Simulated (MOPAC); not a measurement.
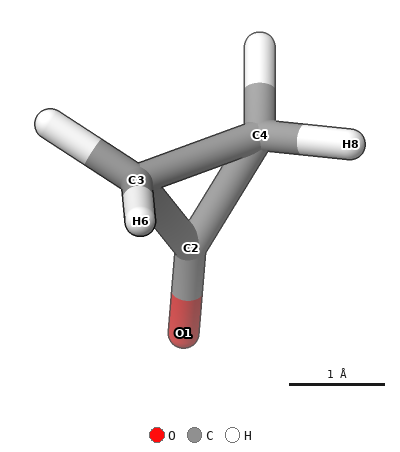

**Figure 1.** The input geometry (stick view, seen at a tilt; atoms are numbered from 1 in the order of the input). Bond lengths as drawn: C–C 1.47 to 1.54 Å, C–H 1.09 Å and C–O 1.18 Å.

## Run report: C3H4O, frequency calculation (part 1 of 2)

- system: C3H4O, SMILES O=C1CC1
- method: PM7, closed shell, dispersion built in (MOPAC 23.2.5)

The geometry was optimised with PM7.

What the program printed
```
MOPAC v23.2.5
PM7 CALCULATION RESULTS

 *  PM7        - The PM7 Hamiltonian to be used
 *  FORCE      - FORCE CALCULATION SPECIFIED
 *  THREADS=1  - MULTI-THREADING NOT USED
 *  AUX        - OUTPUT AUXILIARY INFORMATION
 *  THERMO     - THERMODYNAMIC QUANTITIES TO BE CALCULATED
PM7 FORCE THERMO AUX(PRECISION=9) THREADS=1
 frequencies of C3H4O

   ATOM   CHEMICAL          X               Y               Z
  NUMBER   SYMBOL      (ANGSTROMS)     (ANGSTROMS)     (ANGSTROMS)

     1       O         -1.86106400  *   0.51744200  *   0.87277900  *
     2       C         -0.82236600  *   0.23273400  *   0.39061000  *
     3       C          0.53950200  *   0.64350100  *   0.01013000  *
     4       C          0.02537400  *  -0.78365400  *  -0.25473300  *
     5       H          0.70569800  *   1.31954000  *  -0.82456900  *
     6       H          1.30378300  *   0.80905300  *   0.76500300  *
     7       H         -0.16801300  *  -1.10572100  *  -1.27465900  *
     8       H          0.43011300  *  -1.61616100  *   0.31491200  *

          CARTESIAN COORDINATES

    NO.       ATOM           X           Y           Z

     1         O         -1.8611      0.5174      0.8728
     2         C         -0.8224      0.2327      0.3906
     3         C          0.5395      0.6435      0.0101
     4         C          0.0254     -0.7837     -0.2547
     5         H          0.7057      1.3195     -0.8246
     6         H          1.3038      0.8091      0.7650
     7         H         -0.1680     -1.1057     -1.2747
     8         H          0.4301     -1.6162      0.3149

           Empirical Formula: C3 H4 O  =     8 atoms

      MOLECULAR POINT GROUP   :   C2v

      RHF CALCULATION, NO. OF DOUBLY OCCUPIED LEVELS = 11

          HEAT OF FORMATION =      -5.230756 KCALS/MOLE

          CARTESIAN COORDINATE DERIVATIVES

   NUMBER  ATOM         X            Y            Z

     1       O     -0.000270     0.000367    -0.001960
     2       C     -0.002676    -0.001142     0.001496
     3       C     -0.000846     0.003969     0.001951
     4       C      0.000479     0.000652    -0.001128
     5       H      0.000625     0.000817    -0.000004
     6       H      0.001149    -0.000664    -0.001067
     7       H     -0.000537    -0.002762    -0.000232
     8       H      0.002073    -0.001237     0.000942

 DIPOLE           X         Y         Z       TOTAL
 POINT-CHG.     2.213    -0.000    -0.000     2.213
 HYBRID         0.032    -0.000    -0.000     0.032
 SUM            2.245    -0.000    -0.000     2.245

          GRADIENT NORM =   0.00746

          MOLECULAR WEIGHT =   56.06

          ROTATIONAL CONSTANTS IN CM(-1)

          A =    0.69338071   B =    0.24864057   C =    0.19654082

           PRINCIPAL MOMENTS OF INERTIA IN UNITS OF 10**(-40)*GRAM-CM**2

          A =       40.3714   B =      112.5832   C =      142.4272

          ORIENTATION OF MOLECULE IN FORCE CALCULATION

    NO.       ATOM         X         Y         Z

     1          O      -1.4946   -0.0000    0.0000
     2          C      -0.3146   -0.0000    0.0000
     3          C       0.9405    0.7699    0.0000
     4          C       0.9405   -0.7699   -0.0001
     5          H       1.2648    1.3085   -0.8867
     6          H       1.2649    1.3083    0.8868
     7          H       1.2648   -1.3084   -0.8868
     8          H       1.2649   -1.3085    0.8866

    FIRST DERIVATIVES WILL BE USED IN THE CALCULATION OF SECOND DERIVATIVES

          ESTIMATED TIME TO COMPLETE CALCULATION =        0.00 SECONDS

    FOR POINT-GROUP C2v  THERE ARE   4 UNIQUE SYMMETRY FUNCTIONS.

 STEP:   1 TIME =     0.01 SECS, INTEGRAL =      0.01 TIME LEFT: 172799.99
 STEP:   2 TIME =     0.00 SECS, INTEGRAL =      0.01 TIME LEFT: 172799.99
 STEP:   3 TIME =     0.00 SECS, INTEGRAL =      0.01 TIME LEFT: 172799.99
 STEP:   4 TIME =     0.01 SECS, INTEGRAL =      0.02 TIME LEFT: 172799.98
 STEP:   5 TIME =     0.00 SECS, INTEGRAL =      0.02 TIME LEFT: 172799.98
 STEP:   6 TIME =     0.01 SECS, INTEGRAL =      0.02 TIME LEFT: 172799.98
 STEP:   7 TIME =     0.00 SECS, INTEGRAL =      0.02 TIME LEFT: 172799.98
 STEP:   8 TIME =     0.00 SECS, INTEGRAL =      0.02 TIME LEFT: 172799.98
 STEP:   9 TIME =     0.01 SECS, INTEGRAL =      0.03 TIME LEFT: 172799.97
 STEP:  10                       INTEGRAL =      0.03 TIME LEFT: 172799.97
 STEP:  11                       INTEGRAL =      0.03 TIME LEFT: 172799.97
 STEP:  12                       INTEGRAL =      0.03 TIME LEFT: 172799.97
 STEP:  13 TIME =     0.00 SECS, INTEGRAL =      0.03 TIME LEFT: 172799.97
 STEP:  14 TIME =     0.00 SECS, INTEGRAL =      0.03 TIME LEFT: 172799.97
 STEP:  15 TIME =     0.01 SECS, INTEGRAL =      0.04 TIME LEFT: 172799.96
 STEP:  16                       INTEGRAL =      0.04 TIME LEFT: 172799.96
 STEP:  17                       INTEGRAL =      0.04 TIME LEFT: 172799.96
 STEP:  18                       INTEGRAL =      0.04 TIME LEFT: 172799.96
 STEP:  19                       INTEGRAL =      0.04 TIME LEFT: 172799.96
 STEP:  20                       INTEGRAL =      0.04 TIME LEFT: 172799.96
 STEP:  21                       INTEGRAL =      0.04 TIME LEFT: 172799.96
 STEP:  22                       INTEGRAL =      0.04 TIME LEFT: 172799.96
 STEP:  23                       INTEGRAL =      0.04 TIME LEFT: 172799.96
 STEP:  24                       INTEGRAL =      0.04 TIME LEFT: 172799.96

(To convert to Hartree/Bohr^2, multiply by (10^(-21) x N x a0^2)/(4.184 x 627.51) =  0.0642)

           FORCE MATRIX IN MILLIDYNES/ANGSTROM

                  O  1       C  2       C  3       C  4       H  5       H  6
 ------------------------------------------------------------------------------
     O    1  15.351128
     C    2  14.004451  21.912384
     C    3   0.826404   4.395721  11.718094
     C    4   0.826386   4.395722   3.329477  11.718094
     H    5   0.068419   0.655342   3.469743   0.549587   4.311182
     H    6   0.068431   0.655404   3.470019   0.548644   0.452995   4.311182
     H    7   0.068458   0.655428   0.548644   3.470019   0.031201   0.051088
     H    8   0.068438   0.655305   0.548658   3.469979   0.051088   0.031201

                  H  7       H  8
 ------------------------------
     H    7   4.311182
     H    8   0.452995   4.311182

          HEAT OF FORMATION =      -5.230756 KCALS/MOLE

          ZERO POINT ENERGY      36.483 KCAL/MOL

           NORMAL COORDINATE ANALYSIS (Total motion = 1 Angstrom)

   Root No.       1         2         3         4         5         6         7         8

                 1 B1      1 B2      1 A2      1 A1      2 B1      2 B2      3 B1      2 A2

                 389.9     435.5     781.5     799.2     800.6     975.0    1023.7    1069.2

           1   -0.0000    0.0000   -0.0000    0.0962   -0.0000    0.0000   -0.0000   -0.0000
           2    0.0000   -0.1082   -0.0000    0.0000    0.0000   -0.0020    0.0000    0.0000
           3   -0.0718   -0.0000    0.0000   -0.0000   -0.0051   -0.0000   -0.0110   -0.0000
           4    0.0000   -0.0000   -0.0000    0.0698    0.0000   -0.0000    0.0000   -0.0000
           5   -0.0000    0.1324   -0.0000    0.0000   -0.0000    0.1848   -0.0000    0.0000
           6    0.1369    0.0000    0.0000   -0.0000    0.0222    0.0000    0.0788   -0.0000
           7   -0.0000    0.0755   -0.0000   -0.0780    0.0000   -0.1163   -0.0000    0.0000
           8    0.0000    0.0113    0.0000    0.0821   -0.0000   -0.0818    0.0000   -0.0000
           9   -0.0091    0.0000   -0.0173    0.0000    0.0094   -0.0000   -0.0445    0.0605
          10   -0.0000   -0.0755    0.0000   -0.0780    0.0000    0.1163   -0.0000   -0.0000
          11    0.0000    0.0113   -0.0000   -0.0821   -0.0000   -0.0818    0.0000    0.0000
          12   -0.0091    0.0000    0.0173   -0.0000    0.0094   -0.0000   -0.0445   -0.0605
          13   -0.1799    0.1482    0.2298   -0.1249    0.0752   -0.1197    0.1859    0.0353
          14    0.0171   -0.0323   -0.0167    0.0860   -0.2022   -0.0553    0.0468   -0.2039
          15   -0.0686   -0.0019    0.0718   -0.0085   -0.1017   -0.0098    0.0736   -0.0739
          16    0.1799    0.1482   -0.2298   -0.1249   -0.0752   -0.1197   -0.1859   -0.0353
          17   -0.0171   -0.0323    0.0167    0.0860    0.2022   -0.0553   -0.0468    0.2039
          18   -0.0687    0.0019    0.0718    0.0086   -0.1017    0.0098    0.0736   -0.0738
          19   -0.1799   -0.1482   -0.2298   -0.1249    0.0752    0.1197    0.1859   -0.0353
          20   -0.0171   -0.0323   -0.0167   -0.0860    0.2022   -0.0553   -0.0468   -0.2039
          21   -0.0686    0.0019   -0.0718   -0.0086   -0.1017    0.0097    0.0736    0.0739
          22    0.1799   -0.1482    0.2298   -0.1249   -0.0752    0.1197   -0.1859    0.0353
          23    0.0171   -0.0323    0.0167   -0.0860   -0.2022   -0.0553    0.0468    0.2039
          24   -0.0687   -0.0019   -0.0718    0.0085   -0.1017   -0.0098    0.0736    0.0739

   Root No.       9        10        11        12        13        14        15        16

                 2 A1      3 B2      3 A1      4 B2      4 A1      5 A1      3 A2      4 B1

                1099.8    1173.7    1240.2    1328.1    1339.6    2078.3    2696.3    2718.1

           1    0.0020    0.0000   -0.0783    0.0000   -0.0146   -0.2357    0.0000   -0.0000
           2    0.0000   -0.0036   -0.0000   -0.0004   -0.0000   -0.0000   -0.0000   -0.0000
           3    0.0000   -0.0000    0.0000    0.0000    0.0000    0.0000   -0.0000   -0.0001
           4    0.0007   -0.0000   -0.0124    0.0000   -0.0014    0.4359   -0.0000   -0.0000
           5    0.0000    0.0171   -0.0000   -0.0005   -0.0000    0.0000   -0.0000    0.0000
           6    0.0000    0.0000    0.0000   -0.0000    0.0000   -0.0000   -0.0000   -0.0024
           7   -0.0348    0.0545    0.0515   -0.0111    0.0249   -0.0589    0.0000   -0.0000
           8    0.0344   -0.0237    0.0984   -0.0265    0.0365   -0.0564   -0.0000    0.0000
           9    0.0000   -0.0000    0.0000   -0.0000    0.0000   -0.0000    0.0273   -0.0290
          10   -0.0348   -0.0545    0.0515    0.0111    0.0249   -0.0589   -0.0000   -0.0000
          11   -0.0344   -0.0237   -0.0984   -0.0265   -0.0365    0.0564    0.0000    0.0000
          12   -0.0000   -0.0000   -0.0000   -0.0000   -0.0000    0.0000   -0.0273   -0.0290
          13    0.1976   -0.1879    0.0410    0.0831   -0.0866   -0.0122    0.0785   -0.0776
          14   -0.1071    0.1043    0.1601    0.1611   -0.1448   -0.0260    0.1280   -0.1285
          15    0.0040   -0.0087    0.0468    0.1502   -0.1472   -0.0297   -0.1825    0.1806
          16    0.1976   -0.1879    0.0410    0.0831   -0.0866   -0.0122   -0.0785    0.0776
          17   -0.1071    0.1043    0.1601    0.1611   -0.1448   -0.0260   -0.1280    0.1285
          18   -0.0040    0.0087   -0.0468   -0.1502    0.1472    0.0297   -0.1825    0.1806
          19    0.1976    0.1879    0.0410   -0.0831   -0.0866   -0.0122   -0.0785   -0.0776
          20    0.1071    0.1043   -0.1601    0.1611    0.1448    0.0260    0.1280    0.1285
          21    0.0040    0.0087    0.0468   -0.1502   -0.1472   -0.0297    0.1825    0.1807
          22    0.1976    0.1879    0.0410   -0.0831   -0.0866   -0.0122    0.0785    0.0776
          23    0.1071    0.1043   -0.1601    0.1611    0.1448    0.0260   -0.1280   -0.1285
          24   -0.0040   -0.0087   -0.0468    0.1502    0.1472    0.0297    0.1825    0.1806

   Root No.      17        18

                 6 A1      5 B2

                2785.2    2786.3

           1   -0.0027   -0.0000
           2   -0.0000    0.0003
           3   -0.0000   -0.0000
           4    0.0063    0.0000
           5    0.0000   -0.0039
           6   -0.0000   -0.0000
           7    0.0108   -0.0095
           8    0.0153   -0.0185
           9    0.0000   -0.0000
          10    0.0108    0.0095
          11   -0.0153   -0.0185
          12   -0.0000   -0.0000
          13   -0.0726    0.0722
          14   -0.1185    0.1205
          15    0.1937   -0.1928
          16   -0.0726    0.0722
          17   -0.1185    0.1205
          18   -0.1937    0.1929
          19   -0.0726   -0.0722
          20    0.1185    0.1205
          21    0.1937    0.1929
          22   -0.0726   -0.0722
          23    0.1185    0.1205
          24   -0.1937   -0.1928

           MASS-WEIGHTED COORDINATE ANALYSIS (NORMAL COORDINATES)

   Root No.       1         2         3         4         5         6         7         8

                 1 B1      1 B2      1 A2      1 A1      2 B1      2 B2      3 B1      2 A2

                 389.9     435.5     781.5     799.2     800.6     975.0    1023.7    1069.2

           1   -0.0000    0.0000   -0.0000    0.4935   -0.0000    0.0000   -0.0000   -0.0000
           2    0.0000   -0.5451   -0.0000    0.0000    0.0000   -0.0080    0.0000    0.0000
           3   -0.4232   -0.0000    0.0000   -0.0000   -0.0419   -0.0000   -0.0810   -0.0000
           4    0.0000   -0.0000   -0.0000    0.3103    0.0000   -0.0000    0.0000   -0.0000
           5   -0.0001    0.5778   -0.0000    0.0000   -0.0000    0.6516   -0.0000    0.0000
           6    0.6994    0.0000    0.0000   -0.0000    0.1579    0.0000    0.5039   -0.0000
           7   -0.0000    0.3294   -0.0000   -0.3468    0.0000   -0.4099   -0.0000    0.0000
           8    0.0000    0.0493    0.0000    0.3650   -0.0000   -0.2885    0.0000   -0.0000
           9   -0.0466    0.0000   -0.1215    0.0000    0.0665   -0.0000   -0.2841    0.3943
          10   -0.0000   -0.3294    0.0000   -0.3468    0.0000    0.4099   -0.0000   -0.0000
          11    0.0000    0.0493   -0.0000   -0.3651   -0.0000   -0.2885    0.0000    0.0000
          12   -0.0466    0.0000    0.1215   -0.0000    0.0665   -0.0000   -0.2841   -0.3943
          13   -0.2663    0.1874    0.4690   -0.1608    0.1549   -0.1222    0.3442    0.0667
          14    0.0253   -0.0409   -0.0340    0.1108   -0.4163   -0.0564    0.0866   -0.3851
          15   -0.1016   -0.0024    0.1465   -0.0110   -0.2094   -0.0100    0.1362   -0.1395
          16    0.2663    0.1874   -0.4690   -0.1608   -0.1549   -0.1222   -0.3442   -0.0667
          17   -0.0253   -0.0409    0.0340    0.1108    0.4163   -0.0565   -0.0867    0.3852
          18   -0.1016    0.0024    0.1465    0.0110   -0.2093    0.0100    0.1362   -0.1395
          19   -0.2663   -0.1874   -0.4690   -0.1608    0.1549    0.1222    0.3442   -0.0667
          20   -0.0253   -0.0409   -0.0340   -0.1108    0.4163   -0.0564   -0.0867   -0.3852
          21   -0.1016    0.0024   -0.1465   -0.0110   -0.2093    0.0100    0.1362    0.1395
          22    0.2663   -0.1874    0.4690   -0.1608   -0.1549    0.1222   -0.3442    0.0667
          23    0.0253   -0.0409    0.0340   -0.1108   -0.4163   -0.0565    0.0866    0.3851
          24   -0.1016   -0.0024   -0.1465    0.0110   -0.2094   -0.0100    0.1363    0.1395

   Root No.       9        10        11        12        13        14        15        16

                 2 A1      3 B2      3 A1      4 B2      4 A1      5 A1      3 A2      4 B1

                1099.8    1173.7    1240.2    1328.1    1339.6    2078.3    2696.3    2718.1

           1    0.0154    0.0000   -0.4365    0.0000   -0.1161   -0.5161    0.0000   -0.0000
           2    0.0000   -0.0271   -0.0000   -0.0031   -0.0000   -0.0000   -0.0000   -0.0000
           3    0.0000   -0.0000    0.0000    0.0000    0.0000    0.0000   -0.0000   -0.0011
           4    0.0049   -0.0000   -0.0597    0.0000   -0.0097    0.8269   -0.0000   -0.0000
           5    0.0000    0.1129   -0.0000   -0.0038   -0.0000    0.0000   -0.0000    0.0000
           6    0.0000    0.0000    0.0000   -0.0000    0.0000   -0.0000   -0.0000   -0.0167
           7   -0.2361    0.3603    0.2486   -0.0779    0.1721   -0.1117    0.0000   -0.0000
           8    0.2333   -0.1564    0.4752   -0.1863    0.2515   -0.1070   -0.0000    0.0000
           9    0.0000   -0.0000    0.0000   -0.0000    0.0000   -0.0000    0.1920   -0.2043
          10   -0.2361   -0.3603    0.2486    0.0779    0.1721   -0.1117   -0.0000   -0.0000
          11   -0.2333   -0.1564   -0.4752   -0.1863   -0.2515    0.1070    0.0000    0.0000
          12   -0.0000   -0.0000   -0.0000   -0.0000   -0.0000    0.0000   -0.1920   -0.2043
          13    0.3880   -0.3596    0.0573    0.1692   -0.1730   -0.0067    0.1598   -0.1581
          14   -0.2103    0.1996    0.2239    0.3279   -0.2893   -0.0143    0.2606   -0.2619
          15    0.0078   -0.0166    0.0655    0.3057   -0.2942   -0.0163   -0.3716    0.3681
          16    0.3880   -0.3596    0.0573    0.1692   -0.1730   -0.0067   -0.1599    0.1581
          17   -0.2103    0.1996    0.2239    0.3280   -0.2894   -0.0143   -0.2606    0.2618
          18   -0.0078    0.0166   -0.0654   -0.3057    0.2941    0.0163   -0.3716    0.3681
          19    0.3880    0.3596    0.0573   -0.1692   -0.1730   -0.0067   -0.1598   -0.1581
          20    0.2103    0.1996   -0.2239    0.3280    0.2894    0.0143    0.2606    0.2618
          21    0.0078    0.0166    0.0654   -0.3056   -0.2941   -0.0163    0.3717    0.3682
          22    0.3880    0.3596    0.0573   -0.1692   -0.1730   -0.0067    0.1599    0.1581
          23    0.2103    0.1996   -0.2239    0.3279    0.2893    0.0143   -0.2606   -0.2619
          24   -0.0078   -0.0166   -0.0655    0.3057    0.2942    0.0163    0.3716    0.3681

   Root No.      17        18

                 6 A1      5 B2

                2785.2    2786.3

           1   -0.0218   -0.0000
           2   -0.0000    0.0023
           3   -0.0000   -0.0000
           4    0.0450    0.0000
           5    0.0000   -0.0276
           6   -0.0000   -0.0000
           7    0.0767   -0.0671
           8    0.1088   -0.1306
           9    0.0000   -0.0000
          10    0.0767    0.0671
          11   -0.1088   -0.1306
          12   -0.0000   -0.0000
          13   -0.1494    0.1479
          14   -0.2438    0.2470
          15    0.3984   -0.3952
          16   -0.1495    0.1479
          17   -0.2438    0.2469
          18   -0.3984    0.3952
          19   -0.1494   -0.1479
          20    0.2438    0.2469
          21    0.3985    0.3952
          22   -0.1495   -0.1479
          23    0.2438    0.2470
          24   -0.3984   -0.3952

          DESCRIPTION OF VIBRATIONS

 VIBRATION          1    1B1         ATOM PAIR     ENERGY CONTRIBUTION    RADIAL
 FREQUENCY           389.92         O 1 -- C 2         +26.2% (124.6%)      0.0%
 TRANSITION DIPOLE   0.2273         C 2 -- C 4         +20.5% (110.4%)      0.0%
 TRAVEL (Ang.)       0.2251         C 2 -- C 3         +20.5% (110.4%)      0.0%
 REDUCED MASS        3.4137         C 4 -- H 8          +8.1% ( 69.3%)      0.7%
 EFFECTIVE MASS     15.4009
 FORCE CONSTANT      0.3058

 VIBRATION          2    1B2         ATOM PAIR     ENERGY CONTRIBUTION    RADIAL
 FREQUENCY           435.46         O 1 -- C 2         +18.8% (108.8%)      0.0%
 TRANSITION DIPOLE   0.8500         C 2 -- C 3         +16.7% (102.4%)      0.0%
 TRAVEL (Ang.)       0.2252         C 2 -- C 4         +16.7% (102.4%)      0.0%
 REDUCED MASS        3.0522         C 3 -- C 4         +16.4% (101.6%)      0.0%
 EFFECTIVE MASS     16.6076
 FORCE CONSTANT      0.3410

 VIBRATION          3    1A2         ATOM PAIR     ENERGY CONTRIBUTION    RADIAL
 FREQUENCY           781.50         C 4 -- H 8         +23.7% ( 62.5%)      3.1%
 TRANSITION DIPOLE   0.0000         C 3 -- H 6         +23.7% ( 62.5%)      3.1%
 TRAVEL (Ang.)       0.5964         C 4 -- H 7         +23.7% ( 62.5%)      3.1%
 REDUCED MASS        0.2425         C 3 -- H 5         +23.7% ( 62.5%)      3.1%
 EFFECTIVE MASS      1.4211
 FORCE CONSTANT      0.0873

 VIBRATION          4    1A1         ATOM PAIR     ENERGY CONTRIBUTION    RADIAL
 FREQUENCY           799.16         C 2 -- C 4         +24.2% ( 85.5%)     24.1%
 TRANSITION DIPOLE   0.0686         C 2 -- C 3         +24.2% ( 85.5%)     24.1%
 TRAVEL (Ang.)       0.1798         C 3 -- C 4         +18.6% ( 75.0%)    100.0%
 REDUCED MASS        2.6106         O 1 -- C 2          +8.5% ( 50.8%)    100.0%
 EFFECTIVE MASS     12.0661
 FORCE CONSTANT      0.9823
```

Run time: the MOPAC run behind this (8 atoms in its input) took 0.06 s (wall time) on one thread of Arm Neoverse V1. Launch command: `mopac mol.mop`. The host was shared with other jobs.
